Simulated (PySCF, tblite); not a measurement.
# C₃H₅NO: changes of charge, part 3 of 3

tblite 0.8.0 and PySCF 2.14.0. Atoms count from 0. Earlier steps stand in the parts before.

## (19) Geometry optimisation at PBE0-D3(BJ)/ma-def2-SVP

This step treats C₃H₅NO− (doublet), labelled `[CH2]/C=C(/N)[O-]` (the label fixes atoms and charge, not where charge and spin sit).

Job settings and geometry (Å):

```
{"job": {"xc": "PBE0", "basis": "ma-def2-SVP", "d3": "d3bj", "grid": 1, "kind": "geom"}, "charge": -1, "multiplicity": 2}
C     -1.805010    -0.228990     0.399656
C     -0.554514    -0.287816    -0.198551
C      0.560246     0.485919     0.137505
N      1.745686     0.224709    -0.685359
O      0.672335     1.373793     1.027521
H     -2.004141     0.468879     1.193151
H     -2.615570    -0.867897     0.079156
H     -0.414106    -1.005841    -1.006465
H      1.896601    -0.771215    -0.816905
H      2.552342     0.628625    -0.218041
```

Output:

```text
step   0  E = -246.84073735  max force = 0.023104
step   1  E = -246.84193856  max force = 0.004940
step   2  E = -246.84234731  max force = 0.003241
step   3  E = -246.84239630  max force = 0.002790
step   4  E = -246.84254130  max force = 0.000945
step   5  E = -246.84253853  max force = 0.001621
step   6  E = -246.84256235  max force = 0.000227
step   7  E = -246.84256283  max force = 0.000107
optimisation converged
```

Wall time 46 s (1 thread of Arm Neoverse V1, shared host); peak memory 0.45 GiB.

The steps of the relaxation:

```
step  energy from step 0 (eV)  largest force component (eV/Å)
   0                   0.0000                          1.1881
   1                  -0.0327                          0.2540
   2                  -0.0438                          0.1667
   3                  -0.0451                          0.1435
   4                  -0.0491                          0.0486
   5                  -0.0490                          0.0834
   6                  -0.0497                          0.0117
   7                  -0.0497                          0.0055
```

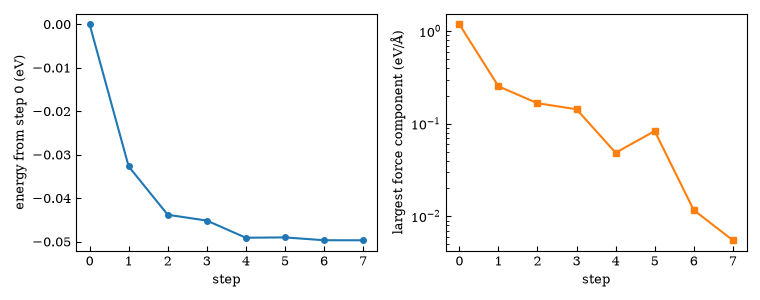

Energy and largest force along the relaxation.

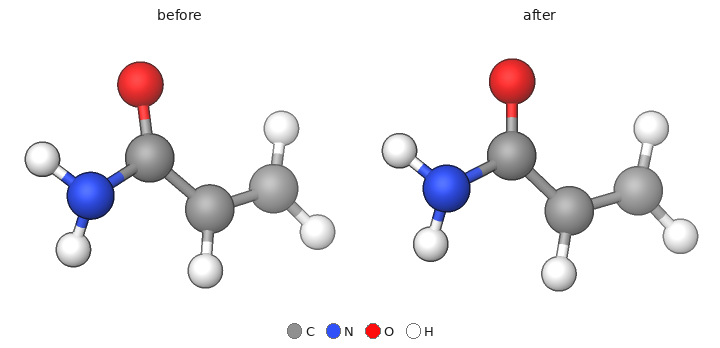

The geometry before (left) and after (right).

Close pairs (by a distance rule), those that changed most:

```
 bond  before (Å)  after (Å)  change (Å)
C2–N3       1.466      1.441      -0.026
C1–C2       1.398      1.418      +0.020
C0–H5       1.075      1.093      +0.018
C0–C1       1.387      1.405      +0.017
C0–H6       1.081      1.094      +0.013
C1–H7       1.090      1.099      +0.009
C2–O4       1.262      1.254      -0.008
N3–H9       1.016      1.016      +0.000
```

The final coordinates are the input of the step that follows.

```
                         at the end point                 value
  point group (found at 0.08 Å tolerance)                    C1
rotational constants (GHz, main isotopes)  10.615, 3.986, 2.909
                                     ⟨S²⟩                 0.758
```

## (20) Harmonic vibrations (C3H5NO− (doublet), [CH2]/C=C(/N)[O-]): PBE0-D3(BJ)/ma-def2-SVP

Job settings and geometry (Å):

```
{"job": {"xc": "PBE0", "basis": "ma-def2-SVP", "d3": "d3bj", "grid": 2, "kind": "hessian"}, "charge": -1, "multiplicity": 2}
C     -1.832720    -0.229041     0.287091
C     -0.525790    -0.345014    -0.214577
C      0.557998     0.503328     0.126687
N      1.809207     0.237883    -0.536108
O      0.538080     1.476498     0.917375
H     -2.083528     0.568412     0.991664
H     -2.624822    -0.915666    -0.026003
H     -0.316104    -1.142228    -0.941632
H      1.955094    -0.747169    -0.737593
H      2.565279     0.603840     0.035893
```

Output:

```text
coarse grid: 8512 points
cycle   1  E = -246.6264940804  dE =  5.791e-01  |g| = 6.071e-01  |ddm| = 2.947e+00
cycle   2  E = -245.0442832884  dE =  1.582e+00  |g| = 1.771e+00  |ddm| = 1.796e+02
cycle   3  E = -246.7725660958  dE = -1.728e+00  |g| = 2.457e-01  |ddm| = 1.795e+02
cycle   4  E = -246.7951291842  dE = -2.256e-02  |g| = 1.474e-01  |ddm| = 8.233e-01
cycle   5  E = -246.8058234817  dE = -1.069e-02  |g| = 2.165e-02  |ddm| = 2.921e-01
cycle   6  E = -246.8060165051  dE = -1.930e-04  |g| = 1.354e-02  |ddm| = 8.463e-02
cycle   7  E = -246.8061202270  dE = -1.037e-04  |g| = 3.483e-03  |ddm| = 4.902e-02
cycle   8  E = -246.8061310225  dE = -1.080e-05  |g| = 1.748e-03  |ddm| = 2.200e-02
cycle   9  E = -246.8061342248  dE = -3.202e-06  |g| = 8.064e-04  |ddm| = 1.259e-02
final grid: 82688 points
cycle  10  E = -246.8425198061  dE = -1.056e-05  |g| = 7.218e-03  |ddm| = 5.405e-02
cycle  11  E = -246.8424715492  dE =  4.826e-05  |g| = 1.304e-02  |ddm| = 3.661e-02
cycle  12  E = -246.8425422309  dE = -7.068e-05  |g| = 1.553e-03  |ddm| = 2.871e-02
cycle  13  E = -246.8425433790  dE = -1.148e-06  |g| = 1.106e-04  |ddm| = 5.015e-03
cycle  14  E = -246.8425433941  dE = -1.511e-08  |g| = 9.075e-05  |ddm| = 1.742e-03
cycle  15  E = -246.8425434000  dE = -5.900e-09  |g| = 4.742e-05  |ddm| = 7.105e-04
cycle  16  E = -246.8425434023  dE = -2.292e-09  |g| = 1.309e-05  |ddm| = 5.314e-04
cycle  17  E = -246.8425434025  dE = -1.547e-10  |g| = 7.510e-06  |ddm| = 6.389e-05
cycle  18  E = -246.8425434025  dE = -3.632e-11  |g| = 1.950e-06  |ddm| = 2.535e-05
converged SCF energy = -246.8425434025

mode    cm-1
  1     192.2
  2     245.5
  3     293.0
  4     381.8
  5     456.4
  6     475.5
  7     608.2
  8     636.3
  9     752.2
 10     781.2
 11     843.8
 12    1049.8
 13    1066.0
 14    1215.9
 15    1246.8
 16    1404.9
 17    1541.6
 18    1576.0
 19    1687.5
 20    3116.9
 21    3153.1
 22    3255.8
 23    3548.6
 24    3669.3
ZPE 198.569  H(298)-E 216.283  G(298)-E 122.495 kJ/mol  S 314.56 J/(mol K)
```

Wall time 5.2 min (1 thread of Arm Neoverse V1, shared host); peak memory 1.9 GiB.

Zero-point energy 198.57 kJ/mol (xTB gave 190.97).

## (21) Single point (C3H5NO): wB97X-D3(BJ)/ma-def2-TZVP

Geometry: PBE0-D3(BJ)/ma-def2-SVP, that of another charge or spin state.

The job, as its differences from that of step 20:

```diff
@@ -1,2 +1,2 @@
-{"job": {"xc": "PBE0", "basis": "ma-def2-SVP", "d3": "d3bj", "grid": 2, "kind": "hessian"}, "charge": -1, "multiplicity": 2}
+{"job": {"kind": "sp", "xc": "wB97X", "basis": "ma-def2-TZVP", "d3": "d3bj", "grid": 2}, "charge": 0, "multiplicity": 1}
 C     -1.832720    -0.229041     0.287091
```

Output:

```text
coarse grid: 8512 points
cycle   1  E = -247.3058508573  dE =  6.962e-01  |g| = 8.883e-01  |ddm| = 2.372e+00
cycle   2  E = -247.1254108564  dE =  1.804e-01  |g| = 1.392e+00  |ddm| = 2.266e+00
cycle   3  E = -247.4732470592  dE = -3.478e-01  |g| = 8.797e-02  |ddm| = 1.536e+00
cycle   4  E = -247.4746106943  dE = -1.364e-03  |g| = 5.528e-02  |ddm| = 1.393e-01
cycle   5  E = -247.4752692186  dE = -6.585e-04  |g| = 1.010e-02  |ddm| = 6.617e-02
cycle   6  E = -247.4753166070  dE = -4.739e-05  |g| = 3.416e-03  |ddm| = 2.879e-02
cycle   7  E = -247.4753244396  dE = -7.833e-06  |g| = 1.475e-03  |ddm| = 1.198e-02
final grid: 82688 points
cycle   8  E = -247.4636836823  dE = -3.582e-05  |g| = 5.488e-03  |ddm| = 4.766e-02
cycle   9  E = -247.4636803899  dE =  3.292e-06  |g| = 7.289e-03  |ddm| = 7.495e-03
cycle  10  E = -247.4636893038  dE = -8.914e-06  |g| = 5.529e-04  |ddm| = 5.055e-03
cycle  11  E = -247.4636893789  dE = -7.515e-08  |g| = 2.482e-04  |ddm| = 8.757e-04
cycle  12  E = -247.4636894015  dE = -2.254e-08  |g| = 9.456e-05  |ddm| = 5.019e-04
cycle  13  E = -247.4636894049  dE = -3.432e-09  |g| = 3.432e-05  |ddm| = 2.196e-04
converged SCF energy = -247.4636894049
```

Wall time 9.3 s (1 thread of Arm Neoverse V1, shared host); peak memory 0.67 GiB.

## (22) Single point (C3H5NO− (doublet), [CH2]/C=C(/N)[O-]): wB97X-D3(BJ)/ma-def2-TZVP

Geometry: PBE0-D3(BJ)/ma-def2-SVP.

The job, as its differences from that of step 21:

```diff
@@ -1,2 +1,2 @@
-{"job": {"kind": "sp", "xc": "wB97X", "basis": "ma-def2-TZVP", "d3": "d3bj", "grid": 2}, "charge": 0, "multiplicity": 1}
+{"job": {"kind": "sp", "xc": "wB97X", "basis": "ma-def2-TZVP", "d3": "d3bj", "grid": 2}, "charge": -1, "multiplicity": 2}
 C     -1.832720    -0.229041     0.287091
```

Output:

```text
final grid: 82688 points
cycle   1  E = -247.4546824503  dE = -1.772e-02  |g| = 1.698e-01  |ddm| = 1.020e+00
cycle   2  E = -247.4612442365  dE = -6.562e-03  |g| = 1.317e-01  |ddm| = 9.754e-01
cycle   3  E = -247.4697605467  dE = -8.516e-03  |g| = 1.139e-02  |ddm| = 1.815e-01
cycle   4  E = -247.4699297936  dE = -1.692e-04  |g| = 7.276e-03  |ddm| = 9.541e-02
cycle   5  E = -247.4700758522  dE = -1.461e-04  |g| = 3.439e-03  |ddm| = 1.182e-01
cycle   6  E = -247.4701103632  dE = -3.451e-05  |g| = 2.280e-03  |ddm| = 4.016e-02
cycle   7  E = -247.4701228473  dE = -1.248e-05  |g| = 8.285e-04  |ddm| = 2.024e-02
cycle   8  E = -247.4701257164  dE = -2.869e-06  |g| = 2.790e-04  |ddm| = 1.787e-02
cycle   9  E = -247.4701260127  dE = -2.963e-07  |g| = 1.346e-04  |ddm| = 9.262e-03
cycle  10  E = -247.4701260706  dE = -5.788e-08  |g| = 7.957e-05  |ddm| = 4.190e-03
cycle  11  E = -247.4701260973  dE = -2.678e-08  |g| = 3.575e-05  |ddm| = 4.012e-03
cycle  12  E = -247.4701261012  dE = -3.904e-09  |g| = 2.212e-05  |ddm| = 1.596e-03
converged SCF energy = -247.4701261012
```

Run time: 23 s. Hardware: 1 thread of Arm Neoverse V1, shared host; peak memory 0.78 GiB.

## (23) Single point (C₃H₅NO− (doublet), [CH2]/C=C(/N)[O-]): wB97X-D3(BJ)/ma-def2-TZVP in dichloromethane

Geometry: PBE0-D3(BJ)/ma-def2-SVP.

The job, as its differences from that of step 22:

```diff
@@ -1,2 +1,2 @@
-{"job": {"kind": "sp", "xc": "wB97X", "basis": "ma-def2-TZVP", "d3": "d3bj", "grid": 2}, "charge": -1, "multiplicity": 2}
+{"job": {"kind": "sp", "xc": "wB97X", "basis": "ma-def2-TZVP", "d3": "d3bj", "grid": 2, "solvent": "dichloromethane"}, "charge": -1, "multiplicity": 2}
 C     -1.832720    -0.229041     0.287091
```

Output:

```text
final grid: 82688 points
cycle   1  E = -247.5594200604  dE = -3.206e-03  |g| = 2.833e-02  |ddm| = 7.740e-01
cycle   2  E = -247.5597523578  dE = -3.323e-04  |g| = 2.486e-02  |ddm| = 2.358e-01
cycle   3  E = -247.5599853398  dE = -2.330e-04  |g| = 6.167e-03  |ddm| = 4.395e-02
cycle   4  E = -247.5600187112  dE = -3.337e-05  |g| = 2.700e-03  |ddm| = 4.652e-02
cycle   5  E = -247.5600312459  dE = -1.253e-05  |g| = 8.970e-04  |ddm| = 3.063e-02
cycle   6  E = -247.5600338358  dE = -2.590e-06  |g| = 4.829e-04  |ddm| = 8.428e-03
cycle   7  E = -247.5600348267  dE = -9.909e-07  |g| = 2.133e-04  |ddm| = 6.536e-03
cycle   8  E = -247.5600349537  dE = -1.269e-07  |g| = 1.152e-04  |ddm| = 1.194e-03
cycle   9  E = -247.5600349865  dE = -3.285e-08  |g| = 3.564e-05  |ddm| = 9.626e-04
cycle  10  E = -247.5600349904  dE = -3.869e-09  |g| = 2.068e-05  |ddm| = 4.287e-04
converged SCF energy = -247.5600349904
```

Wall time 17 s (1 thread of Arm Neoverse V1, shared host); peak memory 0.76 GiB.

## (24) Changes of charge: wB97X-D3(BJ)/ma-def2-TZVP

This step combines the energies above: geometries from PBE0-D3(BJ)/ma-def2-SVP, zero-point and thermal terms from PBE0-D3(BJ)/ma-def2-SVP.

Job settings and geometry (Å):

```
{"job": {"kind": "rx", "dirs": [1, -1], "geom": {"xc": "PBE0", "basis": "ma-def2-SVP", "d3": "d3bj", "grid": 1}, "hess": 1, "level": {"xc": "wB97X", "basis": "ma-def2-TZVP", "d3": "d3bj", "solvents": ["dichloromethane"]}}, "charge": 0, "multiplicity": 1}
C     -1.767659    -0.198855     0.373644
C     -0.567650    -0.403904    -0.172236
C      0.599807     0.446725     0.208408
N      1.758026     0.146780    -0.443075
O      0.530665     1.339352     1.032406
H     -1.898402     0.601814     1.107961
H     -2.631738    -0.811765     0.106672
H     -0.414745    -1.199110    -0.910003
H      1.822817    -0.597055    -1.122019
H      2.584982     0.686874    -0.225035
```

Output (the driver's rows laid out field by field):

```text
ionisation and electron attachment, wB97X-D3(BJ)/ma-def2-TZVP // PBE0-D3(BJ)/ma-def2-SVP

row 1
  change                  oxidation
  charge                  1
  multiplicity            2
  vertical_ev             9.8692
  vertical_s2             0.755
  formula                 C3H5NO
  smiles                  [CH2][CH+]C(N)=O
  kept                    yes
  pieces                  1
  point_group             C1
  adiabatic_electronic_ev 9.483
  adiabatic_ev            9.4655
  free_energy_ev          9.4496
  s2                      0.766
  bonds_moved             2 3 1.362 1.307; 2 4 1.217 1.242; 0 1 1.334 1.356; 1 2 1.494 1.485
  spin_on                 4 O 0.67; 0 C 0.261; 1 C 0.108
  charge_moved            4 O 0.358; 0 C 0.123; 3 N 0.111; 7 H 0.084
  vertical_back_ev        8.7541
  relaxation_parent_ev    0.7289
  relaxation_ion_ev       0.3862
  reorganisation_ev       1.1151
  solution                solvent dichloromethane, absolute_potential_v 7.3728, solvation_parent_kj -35.35, solvation_ion_kj -235.72

row 2
  change                  reduction
  charge                  -1
  multiplicity            2
  vertical_ev             -0.7689
  vertical_s2             0.756
  formula                 C3H5NO
  smiles                  [CH2]/C=C(/N)[O-]
  kept                    yes
  pieces                  1
  point_group             C1
  adiabatic_electronic_ev -0.3044
  adiabatic_ev            -0.1983
  free_energy_ev          -0.1805
  s2                      0.762
  bonds_moved             2 3 1.362 1.441; 1 2 1.494 1.418; 0 1 1.334 1.405; 2 4 1.217 1.254
  spin_on                 0 C 0.593; 2 C 0.18; 4 O 0.142; 1 C 0.084
  charge_moved            0 C -0.278; 4 O -0.157; 1 C -0.122; 2 C -0.101
  vertical_back_ev        0.1752
  relaxation_parent_ev    0.4796
  relaxation_ion_ev       0.4645
  reorganisation_ev       0.9441
  solution                solvent dichloromethane, absolute_potential_v 1.8997, solvation_parent_kj -35.35, solvation_ion_kj -236.06
```

Wall time 19 min (1 thread of Arm Neoverse V1, shared host); peak memory 0.76 GiB.

Energy taken up on oxidation, or given off on reduction (eV; adiabatic with zero-point energy):

```
                    change            product  vertical  adiabatic  free energy  reorganisation  ⟨S²⟩
oxidation (multiplicity 2)   [CH2][CH+]C(N)=O      9.87       9.47         9.45            1.12  0.77
reduction (multiplicity 2)  [CH2]/C=C(/N)[O-]     -0.77      -0.20        -0.18            0.94  0.76
```

On oxidation to multiplicity 2 charge changes most on O4 (+0.36 e), C0 (+0.12 e), N3 (+0.11 e); the spin sits on O4 (0.67), C0 (0.26), C1 (0.11); the bond C2–N3 goes from 1.362 to 1.307 Å; the absolute potential is 7.37 V in dichloromethane.

On reduction to multiplicity 2 charge changes most on C0 (-0.28 e), O4 (-0.16 e), C1 (-0.12 e); the spin sits on C0 (0.59), C2 (0.18), O4 (0.14); the bond C2–N3 goes from 1.362 to 1.441 Å; the absolute potential is 1.90 V in dichloromethane.

## (25) What came out

The summary covers parts 1 to 3.

| quantity | value |
| --- | --- |
| strongest single infrared mode (GFN2-xTB) | 1739 cm⁻¹, 397 km/mol |
| zero-point energy (GFN2-xTB) | 47.6 kcal/mol |
| point group | Cs |
| rotational constants (main isotopes) | 10.78, 4.22, 3.03 GHz |
| surface potential, least and greatest | -2.01 V and 2.43 V |
| ionisation energy (wB97X-D3(BJ)/ma-def2-TZVP) | vertical 9.87 eV, adiabatic 9.47 eV |
| electron affinity (wB97X-D3(BJ)/ma-def2-TZVP) | vertical -0.77 eV, adiabatic -0.20 eV (unbound: the value hangs on the basis) |

No mode is imaginary among the 24: a minimum at this level. The strongest single mode, at 1739 cm⁻¹, moves mainly C2 and O4. GFN2-xTB is a fitted tight-binding method: band positions and strengths are rough. Its intensities can rank the bands wrongly. Over 2 steps the energy fell by 0.023 eV; of the close pairs, C0–H5 changed most, 1.078 to 1.094 Å (PBE0/ma-def2-SVP). At wB97X-D3(BJ)/ma-def2-TZVP, relaxation with the zero-point term after oxidation moves the energy taken up from 9.87 eV (vertical) to 9.47 eV (adiabatic, with zero-point energy). At wB97X-D3(BJ)/ma-def2-TZVP, relaxation with the zero-point term after reduction moves the energy given off from -0.77 eV (vertical) to -0.20 eV (adiabatic, with zero-point energy).
